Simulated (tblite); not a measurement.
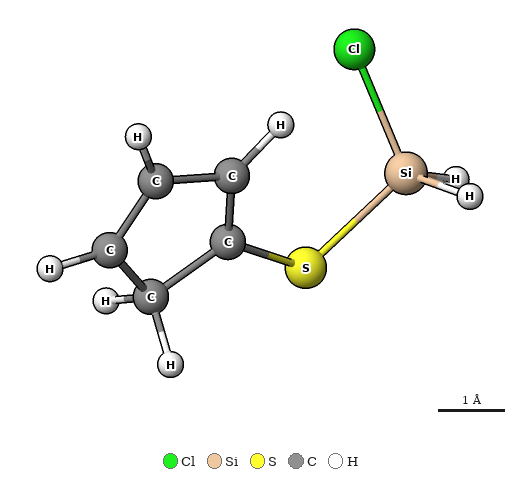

Fig. 1: The starting structure (ball-and-stick view, seen at a tilt).

## Run report: C5H7ClSSi, geometry relaxation (part 1 of 2)

C5H7ClSSi, computed with GFN2-xTB geometry optimisation, gas phase (tblite 0.8.0).

It belongs to a series of runs on one base structure; here: constitutional isomer.

## Log
```
step      E/eV     max force
  0    -648.28488    1.608
  1    -648.41321    1.177
  2    -648.46197    0.778
  3    -648.49024    0.391
  4    -648.50624    0.450
  5    -648.51867    0.433
  6    -648.53733    0.405
  7    -648.54837    0.273
  8    -648.55660    0.259
  9    -648.56303    0.227
 10    -648.56642    0.147
 11    -648.56928    0.148
 12    -648.57234    0.203
 13    -648.57607    0.194
 14    -648.57973    0.148
 15    -648.58199    0.096
 16    -648.58312    0.075
 17    -648.58399    0.083
 18    -648.58475    0.080
 19    -648.58537    0.058
 20    -648.58591    0.065
 21    -648.58648    0.069
 22    -648.58715    0.078
 23    -648.58786    0.064
 24    -648.58862    0.075
 25    -648.58961    0.083
 26    -648.59108    0.120
 27    -648.59308    0.133
 28    -648.59505    0.117
 29    -648.59632    0.077
 30    -648.59718    0.080
 31    -648.59809    0.114
 32    -648.59909    0.105
 33    -648.60006    0.082
 34    -648.60100    0.086
 35    -648.60200    0.090
 36    -648.60302    0.097
 37    -648.60382    0.062
 38    -648.60434    0.057
 39    -648.60483    0.056
 40    -648.60557    0.093
 41    -648.60657    0.099
 42    -648.60747    0.069
 43    -648.60796    0.074
 44    -648.60833    0.074
 45    -648.60869    0.063
 46    -648.60954    0.045
 47    -648.61011    0.055
 48    -648.61087    0.065
 49    -648.61147    0.060
 50    -648.61197    0.041
 51    -648.61225    0.036
 52    -648.61243    0.036
 53    -648.61259    0.032
 54    -648.61276    0.027
 55    -648.61292    0.023
 56    -648.61303    0.016
 57    -648.61308    0.015
 58    -648.61313    0.015
 59    -648.61318    0.013
 60    -648.61322    0.012
 61    -648.61325    0.011
 62    -648.61327    0.011
 63    -648.61330    0.013
 64    -648.61334    0.013
 65    -648.61337    0.011
 66    -648.61339    0.010
```

## Trajectory as extended XYZ (Å, eV, eV/Å), 31 of the 67 frames kept, from step=0 to step=66
```
15
Properties=species:S:1:pos:R:3:forces:R:3 step=0 energy=-648.28488
Cl    2.4707    2.1886    0.1311    0.4210  -0.7380  -0.1730
Si    3.0158    0.2183   -0.2420    0.7220   0.5310   0.9130
S     1.4809   -0.7843   -1.2932   -1.0480  -0.2300  -0.3150
C    -0.1343   -0.3267   -0.6102    1.5530  -0.1520  -0.2610
C    -0.3650    0.4815    0.4222   -0.2960   0.7710   0.8850
C    -1.8117    0.5474    0.6271    0.5810   0.8390   1.0280
C    -2.3948   -0.2283   -0.2671   -1.4890  -0.4570  -0.4000
C    -1.3912   -0.8786   -1.1465   -0.5210  -0.8210  -1.0180
H     3.2802   -0.5454    1.0196   -0.2660   0.4660  -0.4210
H     4.2855    0.1482   -1.0037   -0.6610   0.0880   0.0350
H     0.3630    1.0308    1.0129   -0.3690  -0.2880  -0.1830
H    -2.3507    1.1273    1.3913    0.6620  -0.3160  -0.4580
H    -3.4770   -0.3584   -0.3080    0.4880  -0.1780  -0.3130
H    -1.5504   -0.6160   -2.2334    0.1870  -0.4220   1.0080
H    -1.4255   -1.9964   -1.0277    0.0380   0.9060  -0.3270
15
Properties=species:S:1:pos:R:3:forces:R:3 step=2 energy=-648.46197
Cl    2.4838    2.1670    0.1261    0.3270  -0.3870  -0.0930
Si    3.0326    0.2326   -0.2182   -0.0410   0.1370   0.1700
S     1.4559   -0.7897   -1.3014   -0.0840   0.0400  -0.0420
C    -0.1047   -0.3252   -0.6089   -0.2690   0.0450   0.1370
C    -0.3742    0.4919    0.4333    0.1420  -0.1050  -0.1800
C    -1.8027    0.5527    0.6343   -0.0390  -0.0450  -0.0260
C    -2.4110   -0.2287   -0.2657    0.0490  -0.1190  -0.1440
C    -1.4010   -0.8913   -1.1621    0.2410   0.4490   0.5880
H     3.2723   -0.5322    1.0090   -0.1740   0.2090  -0.0150
H     4.2663    0.1508   -1.0035   -0.3810   0.0620  -0.0860
H     0.3557    1.0257    1.0116   -0.1260  -0.0130   0.1160
H    -2.3339    1.1225    1.3835    0.3670   0.0040  -0.0320
H    -3.4733   -0.3652   -0.3179   -0.0540  -0.1710  -0.2390
H    -1.5457   -0.6275   -2.2101    0.0370  -0.1500   0.0430
H    -1.4246   -1.9753   -1.0376    0.0040   0.0460  -0.1960
15
Properties=species:S:1:pos:R:3:forces:R:3 step=4 energy=-648.50624
Cl    2.5053    2.1425    0.1200    0.1520   0.1490   0.0120
Si    3.0335    0.2415   -0.2046   -0.2880  -0.2610  -0.2270
S     1.4446   -0.7884   -1.3054    0.1560   0.1100   0.0550
C    -0.1056   -0.3240   -0.6037   -0.0050   0.0320   0.0650
C    -0.3730    0.4930    0.4322    0.0140  -0.0310  -0.0120
C    -1.8012    0.5475    0.6297    0.0420   0.1340   0.1610
C    -2.4121   -0.2300   -0.2666   -0.1550  -0.1110  -0.1010
C    -1.3933   -0.8773   -1.1434    0.0220  -0.0770  -0.0730
H     3.2604   -0.5178    1.0072   -0.1080   0.0170   0.2460
H     4.2400    0.1549   -1.0092   -0.1630   0.0170  -0.1800
H     0.3471    1.0238    1.0180   -0.0210   0.0670   0.1750
H    -2.3099    1.1232    1.3820    0.1890   0.0840   0.0850
H    -3.4752   -0.3771   -0.3347    0.0700  -0.1170  -0.1780
H    -1.5415   -0.6391   -2.1983    0.0570  -0.0010   0.0160
H    -1.4235   -1.9648   -1.0508    0.0380  -0.0120  -0.0430
15
Properties=species:S:1:pos:R:3:forces:R:3 step=7 energy=-648.54837
Cl    2.5496    2.1384    0.1156    0.0440   0.1930   0.0370
Si    3.0015    0.2170   -0.2121    0.1040  -0.0050   0.1490
S     1.4458   -0.7762   -1.3068   -0.1750  -0.1320  -0.1630
C    -0.1025   -0.3218   -0.5936    0.1060  -0.0070  -0.0050
C    -0.3712    0.4956    0.4379   -0.0250   0.0150   0.1200
C    -1.8000    0.5468    0.6307   -0.0640  -0.0310  -0.0240
C    -2.4168   -0.2348   -0.2684    0.1740   0.0810   0.0990
C    -1.3842   -0.8733   -1.1336   -0.0420  -0.1370  -0.1660
H     3.2308   -0.4972    1.0356   -0.1060   0.0390   0.0570
H     4.1882    0.1599   -1.0418   -0.0700  -0.0870  -0.1610
H     0.3330    1.0291    1.0467   -0.0270   0.0070   0.0300
H    -2.2618    1.1384    1.3958   -0.0730   0.0690   0.0880
H    -3.4720   -0.4062   -0.3771    0.0530  -0.0020  -0.0170
H    -1.5286   -0.6488   -2.1874    0.0420   0.1580  -0.1500
H    -1.4162   -1.9589   -1.0690    0.0590  -0.1610   0.1060
15
Properties=species:S:1:pos:R:3:forces:R:3 step=9 energy=-648.56303
Cl    2.5694    2.1507    0.1166    0.0540  -0.0300   0.0040
Si    2.9936    0.2069   -0.2085    0.0810   0.1990   0.0740
S     1.4378   -0.7792   -1.3170   -0.0660  -0.0530  -0.0560
C    -0.0978   -0.3210   -0.5891   -0.0970  -0.0540  -0.0260
C    -0.3713    0.4950    0.4452    0.0360  -0.0470   0.0090
C    -1.8016    0.5480    0.6339    0.0040  -0.0120   0.0240
C    -2.4116   -0.2354   -0.2671    0.0470  -0.0340  -0.0470
C    -1.3817   -0.8794   -1.1392    0.0790   0.0680   0.0670
H     3.2123   -0.4878    1.0522   -0.0930   0.0280   0.0140
H     4.1641    0.1555   -1.0655   -0.0830  -0.1090  -0.0770
H     0.3265    1.0323    1.0606   -0.0210  -0.0300  -0.0260
H    -2.2489    1.1484    1.4064   -0.1000  -0.0430  -0.0460
H    -3.4650   -0.4168   -0.3938    0.0770   0.0550   0.0550
H    -1.5208   -0.6413   -2.1939    0.0390   0.0810  -0.0230
H    -1.4094   -1.9680   -1.0684    0.0430  -0.0180   0.0540
15
Properties=species:S:1:pos:R:3:forces:R:3 step=11 energy=-648.56928
Cl    2.5809    2.1558    0.1176    0.0360  -0.0030   0.0050
Si    2.9942    0.2127   -0.2033   -0.0570   0.0500  -0.0640
S     1.4312   -0.7830   -1.3238    0.0890   0.0740   0.0920
C    -0.0986   -0.3230   -0.5878    0.0070  -0.0250  -0.0010
C    -0.3706    0.4916    0.4487    0.0160  -0.0370  -0.0160
C    -1.8016    0.5473    0.6362    0.0320  -0.0300   0.0050
C    -2.4064   -0.2366   -0.2680   -0.0140  -0.0170  -0.0260
C    -1.3778   -0.8805   -1.1406    0.0160   0.0350   0.0360
H     3.1984   -0.4819    1.0602   -0.0780   0.0320  -0.0090
H     4.1488    0.1465   -1.0808   -0.0610  -0.1010  -0.0380
H     0.3231    1.0320    1.0651    0.0170  -0.0360  -0.0270
H    -2.2501    1.1499    1.4082   -0.0830  -0.0820  -0.0850
H    -3.4576   -0.4179   -0.3976    0.0090   0.0470   0.0510
H    -1.5148   -0.6331   -2.1969    0.0420   0.0050   0.0800
H    -1.4036   -1.9719   -1.0648    0.0280   0.0870  -0.0030
15
Properties=species:S:1:pos:R:3:forces:R:3 step=13 energy=-648.57607
Cl    2.5975    2.1617    0.1191    0.0050   0.1080   0.0110
Si    2.9909    0.2233   -0.2016   -0.0820  -0.1400  -0.0850
S     1.4303   -0.7812   -1.3241    0.1240   0.1000   0.1110
C    -0.0977   -0.3270   -0.5860    0.1380   0.0380   0.0470
C    -0.3687    0.4850    0.4521   -0.0090   0.0240   0.0260
C    -1.7991    0.5430    0.6380    0.0120  -0.0410  -0.0300
C    -2.4005   -0.2384   -0.2701   -0.0250   0.0320   0.0420
C    -1.3721   -0.8788   -1.1392   -0.0380  -0.0390  -0.0450
H     3.1753   -0.4716    1.0675   -0.0520   0.0540  -0.0580
H     4.1254    0.1273   -1.1016   -0.0210  -0.0790   0.0030
H     0.3208    1.0284    1.0681    0.0730  -0.0230   0.0010
H    -2.2583    1.1447    1.4031   -0.0500  -0.0620  -0.0430
H    -3.4495   -0.4155   -0.3979   -0.0990   0.0150   0.0180
H    -1.5041   -0.6237   -2.1936    0.0230  -0.0360   0.0510
H    -1.3947   -1.9691   -1.0614    0.0010   0.0490  -0.0470
15
Properties=species:S:1:pos:R:3:forces:R:3 step=15 energy=-648.58199
Cl    2.6140    2.1728    0.1210    0.0100   0.0660  -0.0120
Si    2.9838    0.2275   -0.2046    0.0140  -0.0420  -0.0020
S     1.4366   -0.7742   -1.3187   -0.0040   0.0060  -0.0140
C    -0.0916   -0.3291   -0.5817    0.0500   0.0470   0.0490
C    -0.3662    0.4801    0.4568   -0.0010   0.0560   0.0500
C    -1.7961    0.5371    0.6389   -0.0250  -0.0070  -0.0150
C    -2.3973   -0.2399   -0.2714   -0.0220   0.0070   0.0200
C    -1.3667   -0.8773   -1.1380    0.0040  -0.0260  -0.0240
H     3.1500   -0.4583    1.0709   -0.0170   0.0460  -0.0470
H     4.1018    0.1033   -1.1209    0.0180  -0.0520   0.0360
H     0.3235    1.0234    1.0710    0.0890   0.0000   0.0370
H    -2.2700    1.1355    1.3954   -0.0120  -0.0140   0.0300
H    -3.4474   -0.4117   -0.3965   -0.0910  -0.0030  -0.0060
H    -1.4926   -0.6164   -2.1888    0.0030  -0.0370  -0.0400
H    -1.3861   -1.9648   -1.0611   -0.0170  -0.0460  -0.0630
15
Properties=species:S:1:pos:R:3:forces:R:3 step=18 energy=-648.58475
Cl    2.6198    2.1812    0.1196    0.0290  -0.0200  -0.0370
Si    2.9830    0.2289   -0.2070    0.0050   0.0780  -0.0160
S     1.4378   -0.7711   -1.3182   -0.0490   0.0030  -0.0220
C    -0.0882   -0.3260   -0.5764   -0.0710  -0.0130  -0.0110
C    -0.3650    0.4834    0.4622    0.0000  -0.0060  -0.0040
C    -1.7974    0.5355    0.6390   -0.0070   0.0150   0.0230
C    -2.3993   -0.2412   -0.2717    0.0010  -0.0170  -0.0170
C    -1.3643   -0.8780   -1.1384   -0.0020   0.0160   0.0210
H     3.1411   -0.4504    1.0681   -0.0020   0.0090   0.0290
H     4.0986    0.0894   -1.1220    0.0430  -0.0350   0.0260
H     0.3334    1.0214    1.0751   -0.0080  -0.0120   0.0160
H    -2.2763    1.1302    1.3957    0.0010  -0.0060   0.0300
H    -3.4539   -0.4096   -0.3951    0.0450   0.0020  -0.0040
H    -1.4886   -0.6182   -2.1907    0.0140  -0.0150  -0.0030
H    -1.3852   -1.9671   -1.0678    0.0020   0.0010  -0.0320
15
Properties=species:S:1:pos:R:3:forces:R:3 step=20 energy=-648.58591
Cl    2.6270    2.1854    0.1159    0.0220   0.0140  -0.0400
Si    2.9827    0.2345   -0.2088   -0.0180  -0.0160  -0.0260
S     1.4341   -0.7692   -1.3200   -0.0060   0.0390   0.0180
C    -0.0901   -0.3250   -0.5737   -0.0140  -0.0160  -0.0190
C    -0.3647    0.4848    0.4656   -0.0200  -0.0310  -0.0180
C    -1.7988    0.5349    0.6402    0.0100  -0.0010   0.0190
C    -2.3994   -0.2424   -0.2720    0.0150   0.0160   0.0170
C    -1.3634   -0.8780   -1.1380   -0.0290   0.0010  -0.0060
H     3.1342   -0.4440    1.0691   -0.0030   0.0200   0.0070
H     4.0979    0.0782   -1.1221    0.0380  -0.0200   0.0330
H     0.3378    1.0192    1.0793   -0.0580  -0.0260  -0.0110
H    -2.2791    1.1270    1.3985    0.0040  -0.0100   0.0150
H    -3.4541   -0.4090   -0.3958    0.0450  -0.0040  -0.0050
H    -1.4845   -0.6200   -2.1918    0.0090   0.0070   0.0180
H    -1.3839   -1.9684   -1.0740    0.0050   0.0270  -0.0020
15
Properties=species:S:1:pos:R:3:forces:R:3 step=22 energy=-648.58715
Cl    2.6366    2.1909    0.1083    0.0130   0.0380  -0.0440
Si    2.9813    0.2395   -0.2123   -0.0010  -0.0780   0.0050
S     1.4297   -0.7641   -1.3210    0.0390   0.0330   0.0040
C    -0.0935   -0.3252   -0.5723    0.0540   0.0020  -0.0040
C    -0.3660    0.4837    0.4679   -0.0210  -0.0270  -0.0010
C    -1.7996    0.5342    0.6431    0.0030  -0.0250   0.0040
C    -2.3983   -0.2426   -0.2712    0.0050   0.0250   0.0260
C    -1.3642   -0.8775   -1.1376   -0.0100  -0.0060  -0.0270
H     3.1265   -0.4354    1.0706   -0.0090   0.0340  -0.0250
H     4.1003    0.0646   -1.1193    0.0160  -0.0070   0.0390
H     0.3376    1.0148    1.0830   -0.0510  -0.0170  -0.0130
H    -2.2816    1.1229    1.4030    0.0080  -0.0070   0.0090
H    -3.4511   -0.4088   -0.3970   -0.0220  -0.0120  -0.0050
H    -1.4797   -0.6211   -2.1919   -0.0170   0.0380   0.0000
H    -1.3823   -1.9679   -1.0808   -0.0070   0.0110   0.0310
15
Properties=species:S:1:pos:R:3:forces:R:3 step=24 energy=-648.58862
Cl    2.6477    2.1987    0.0951    0.0140  -0.0030  -0.0550
Si    2.9802    0.2409   -0.2166    0.0310  -0.0090   0.0320
S     1.4272   -0.7559   -1.3223    0.0490  -0.0110  -0.0480
C    -0.0954   -0.3255   -0.5717    0.0440   0.0110   0.0020
C    -0.3689    0.4804    0.4699    0.0060  -0.0130   0.0190
C    -1.8007    0.5321    0.6475   -0.0180  -0.0400  -0.0050
C    -2.3978   -0.2418   -0.2695   -0.0270  -0.0160  -0.0190
C    -1.3659   -0.8765   -1.1384    0.0310   0.0120  -0.0120
H     3.1188   -0.4237    1.0707   -0.0140   0.0170   0.0020
H     4.1073    0.0492   -1.1107   -0.0020   0.0000   0.0300
H     0.3336    1.0085    1.0862    0.0020   0.0150   0.0150
H    -2.2835    1.1176    1.4094    0.0150  -0.0070   0.0040
H    -3.4489   -0.4093   -0.3983   -0.0680  -0.0110   0.0020
H    -1.4763   -0.6199   -2.1924   -0.0420   0.0600  -0.0170
H    -1.3818   -1.9667   -1.0864   -0.0220  -0.0050   0.0510
15
Properties=species:S:1:pos:R:3:forces:R:3 step=26 energy=-648.59108
Cl    2.6677    2.2112    0.0675    0.0130  -0.0630  -0.0640
Si    2.9810    0.2426   -0.2212    0.0430   0.1100   0.0220
S     1.4279   -0.7432   -1.3289    0.0140  -0.0430  -0.0700
C    -0.0945   -0.3252   -0.5709   -0.0330   0.0080  -0.0120
C    -0.3730    0.4733    0.4748    0.0440   0.0010   0.0200
C    -1.8039    0.5249    0.6544   -0.0170  -0.0360  -0.0120
C    -2.3997   -0.2423   -0.2685   -0.0470  -0.0640  -0.0680
C    -1.3661   -0.8738   -1.1411    0.0320   0.0350   0.0190
H     3.1045   -0.4030    1.0721   -0.0180  -0.0270   0.0850
H     4.1187    0.0236   -1.0938    0.0010   0.0050   0.0020
H     0.3267    0.9996    1.0930    0.0580   0.0480   0.0500
H    -2.2852    1.1078    1.4202    0.0210  -0.0270  -0.0160
H    -3.4511   -0.4112   -0.4003   -0.0390  -0.0030   0.0070
H    -1.4746   -0.6119   -2.1943   -0.0480   0.0470  -0.0020
H    -1.3828   -1.9645   -1.0907   -0.0230   0.0100   0.0390
15
Properties=species:S:1:pos:R:3:forces:R:3 step=29 energy=-648.59632
Cl    2.7252    2.2377   -0.0097   -0.0110  -0.0100  -0.0550
Si    2.9866    0.2578   -0.2287    0.0070  -0.0110   0.0190
S     1.4296   -0.7144   -1.3516   -0.0400   0.0050   0.0440
C    -0.0926   -0.3223   -0.5688   -0.0470   0.0260  -0.0260
C    -0.3779    0.4558    0.4914    0.0400   0.0210  -0.0100
C    -1.8118    0.4997    0.6682    0.0480   0.0020  -0.0120
C    -2.4067   -0.2492   -0.2712    0.0180  -0.0110   0.0110
C    -1.3642   -0.8640   -1.1468   -0.0360   0.0090   0.0000
H     3.0580   -0.3498    1.0878   -0.0340  -0.0240   0.0650
H     4.1380   -0.0439   -1.0580   -0.0020   0.0310  -0.0080
H     0.3168    0.9821    1.1184    0.0430   0.0140   0.0180
H    -2.2867    1.0772    1.4432   -0.0050  -0.0640  -0.0340
H    -3.4599   -0.4176   -0.4069    0.0480   0.0020   0.0050
H    -1.4732   -0.5860   -2.1963   -0.0320  -0.0070   0.0080
H    -1.3856   -1.9551   -1.0986    0.0030   0.0180  -0.0250
15
Properties=species:S:1:pos:R:3:forces:R:3 step=31 energy=-648.59809
Cl    2.7402    2.2427   -0.0352   -0.0160   0.0320  -0.0430
Si    2.9891    0.2615   -0.2280   -0.0280  -0.1020   0.0430
S     1.4273   -0.7070   -1.3550   -0.0010   0.0110   0.0560
C    -0.0948   -0.3193   -0.5702    0.0350   0.0300  -0.0110
C    -0.3758    0.4530    0.4954   -0.0020   0.0230  -0.0120
C    -1.8104    0.4923    0.6703    0.0310   0.0140   0.0070
C    -2.4074   -0.2522   -0.2714    0.0440   0.0310   0.0530
C    -1.3657   -0.8603   -1.1481   -0.0070  -0.0130  -0.0330
H     3.0424   -0.3373    1.0975   -0.0310   0.0080  -0.0060
H     4.1417   -0.0589   -1.0494   -0.0100   0.0300   0.0040
H     0.3178    0.9790    1.1269    0.0080  -0.0230  -0.0310
H    -2.2866    1.0640    1.4464   -0.0280  -0.0270   0.0160
H    -3.4597   -0.4196   -0.4086    0.0220   0.0010   0.0120
H    -1.4760   -0.5792   -2.1957   -0.0300  -0.0060  -0.0230
H    -1.3863   -1.9507   -1.1023    0.0130  -0.0110  -0.0330
15
Properties=species:S:1:pos:R:3:forces:R:3 step=33 energy=-648.60006
Cl    2.7515    2.2478   -0.0663   -0.0090  -0.0170  -0.0260
Si    2.9904    0.2588   -0.2242   -0.0290  -0.0360   0.0310
S     1.4250   -0.6997   -1.3544    0.0490  -0.0290   0.0020
C    -0.0969   -0.3136   -0.5740    0.0580   0.0110   0.0020
C    -0.3730    0.4523    0.4974   -0.0290   0.0120  -0.0180
C    -1.8065    0.4865    0.6735   -0.0270   0.0180   0.0310
C    -2.4058   -0.2541   -0.2688    0.0280   0.0200   0.0180
C    -1.3681   -0.8566   -1.1516    0.0470   0.0020  -0.0220
H     3.0267   -0.3266    1.1084   -0.0250   0.0190  -0.0220
H     4.1483   -0.0688   -1.0375   -0.0370   0.0190   0.0250
H     0.3205    0.9749    1.1327    0.0020  -0.0330  -0.0570
H    -2.2884    1.0481    1.4511   -0.0300   0.0240   0.0730
H    -3.4572   -0.4213   -0.4082   -0.0030   0.0050   0.0300
H    -1.4838   -0.5728   -2.1975   -0.0210  -0.0020  -0.0310
H    -1.3871   -1.9470   -1.1082    0.0260  -0.0130  -0.0350
15
Properties=species:S:1:pos:R:3:forces:R:3 step=35 energy=-648.60200
Cl    2.7642    2.2526   -0.1023   -0.0060  -0.0690  -0.0060
Si    2.9898    0.2550   -0.2193   -0.0050   0.0810  -0.0120
S     1.4266   -0.6934   -1.3546    0.0420  -0.0670  -0.0440
C    -0.0955   -0.3074   -0.5778   -0.0100  -0.0160  -0.0080
C    -0.3726    0.4515    0.4985   -0.0120  -0.0050  -0.0170
C    -1.8050    0.4815    0.6800   -0.0440   0.0110   0.0260
C    -2.4029   -0.2552   -0.2655   -0.0140  -0.0200  -0.0380
C    -1.3673   -0.8520   -1.1565    0.0340   0.0280   0.0140
H     3.0077   -0.3127    1.1185   -0.0200   0.0060   0.0170
H     4.1535   -0.0804   -1.0217   -0.0430   0.0010   0.0350
H     0.3229    0.9677    1.1351    0.0230  -0.0030  -0.0340
H    -2.2925    1.0326    1.4622    0.0060   0.0280   0.0620
H    -3.4547   -0.4226   -0.4054    0.0060   0.0040   0.0360
H    -1.4927   -0.5657   -2.2014    0.0050   0.0030  -0.0030
H    -1.3859   -1.9435   -1.1173    0.0390   0.0180  -0.0280
```

Cost: the GFN2-xTB geometry optimisation behind this (15 atoms in its input) took 1.1 s of wall time on one thread of Arm Neoverse N1, with a peak memory of 0.18 GiB. The host was shared, so the time is rough.
